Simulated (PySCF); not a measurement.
## Electronic structure of C₆H₉NSi (SMILES C=C/C=C(\C)[SiH2]C#N) in real space

| atom | x (Å) | y (Å) | z (Å) |
| --- | --- | --- | --- |
| C | -2.6205 | 0.4604 | -1.6869 |
| C | -1.8311 | 0.5616 | -0.6205 |
| C | -0.6287 | -0.2219 | -0.4650 |
| C | 0.2420 | -0.2010 | 0.5575 |
| C | 0.1115 | 0.6789 | 1.7648 |
| Si | 1.7642 | -1.3150 | 0.5388 |
| C | 3.2364 | -0.1681 | 0.6791 |
| N | 4.1235 | 0.5513 | 0.7704 |
| H | -3.5133 | 1.0516 | -1.7951 |
| H | -2.3953 | -0.2196 | -2.4925 |
| H | -2.0894 | 1.2581 | 0.1644 |
| H | -0.4327 | -0.8964 | -1.2910 |
| H | -0.8075 | 1.2574 | 1.7712 |
| H | 0.1435 | 0.0734 | 2.6709 |
| H | 0.9552 | 1.3690 | 1.8075 |
| H | 1.9094 | -2.0474 | -0.7185 |
| H | 1.8260 | -2.1803 | 1.7217 |

Geometry: GFN2-xTB.

All numbers below come from PBE0/pcSseg-1, SCF density, gas phase, non-relativistic in PySCF.

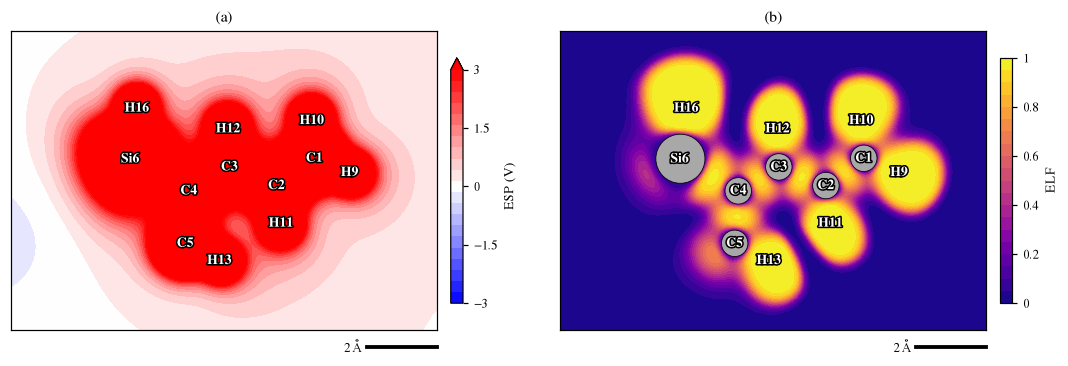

Figure 1. (a) electrostatic potential; (b) electron localisation function on the plane of atoms C3, C2 and H11. Grey discs cover the atomic cores in the ELF map.

> Describe what can be read from this map.

- The section cuts through C, Si and H sites.
- C–C (1.33 Å): the ELF peaks at about 0.95 between the atoms: a multiple bond.
- C–Si (1.89 Å): the ELF peaks at about 0.95 between the atoms (a covalent bond).
- C–H (1.08 Å): the ELF climbs to about 1 towards the hydrogen, as it does in any bond to H (an ordinary covalent bond to hydrogen).
- C–C (1.44 Å): the ELF peaks at about 0.95 between the atoms (a covalent bond).
- C–C (1.50 Å): the ELF peaks at about 0.95 between the atoms, as expected for a shared electron pair.
- The potential has no marked negative region in this plane.

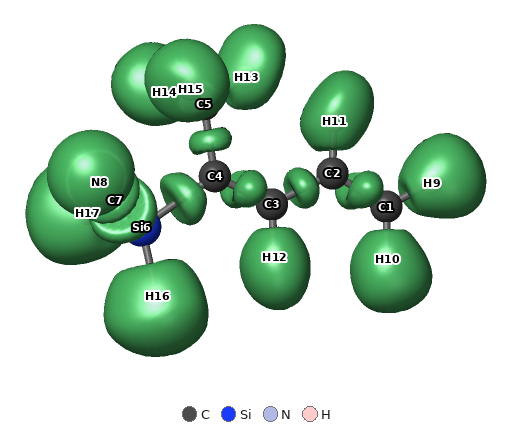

Figure 2. Isosurface of the electron localisation function at 0.8 (green), seen at a tilt. Core shells and regions of very low density are left out.

> Identify the bonds, lone pairs and shells in this picture.

The ELF exceeds this value in four regions between bonded C–C atoms (shared pairs), one region between bonded C–N atoms (shared pairs), two regions between bonded C–Si atoms (shared pairs), nine regions around hydrogen nuclei and one lobe on N, pointing away from the bonds (lone pairs). Along the contacts the grid gives the following. C–N (1.15 Å): the ELF peaks at about 0.85 between the atoms; a multiple bond.

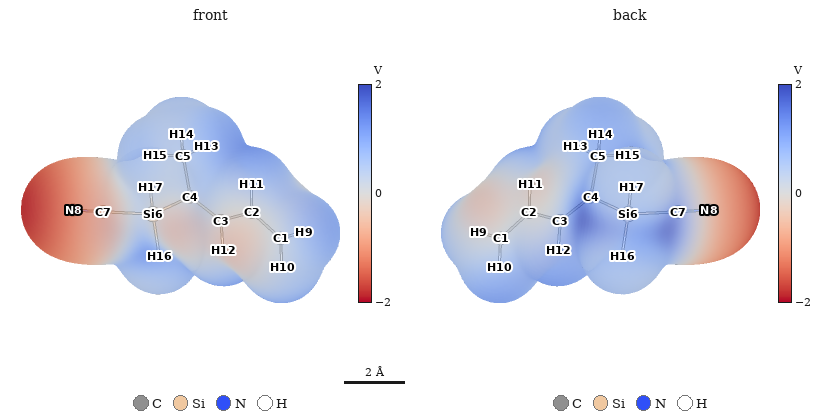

Figure 3. The electrostatic potential painted on the density surface at 0.002 e/bohr³, seen from the front and from behind; red is negative and blue positive.

> Where is the surface potential most negative and most positive?

The most negative region (about −1.8 V) lies over N8, the most positive (about +1.6 V) over Si6. N8 is a likely acceptor of a hydrogen bond.

> How polar is the molecule by this calculation?

Its dipole moment is 4.19 D.

Cost: the PBE0/pcSseg-1 NMR shielding run behind this (17 atoms in its input) needed 36 s (wall time) on one thread of Arm Neoverse V2, with a peak memory of 0.84 GiB. The host was shared, so the time is rough.
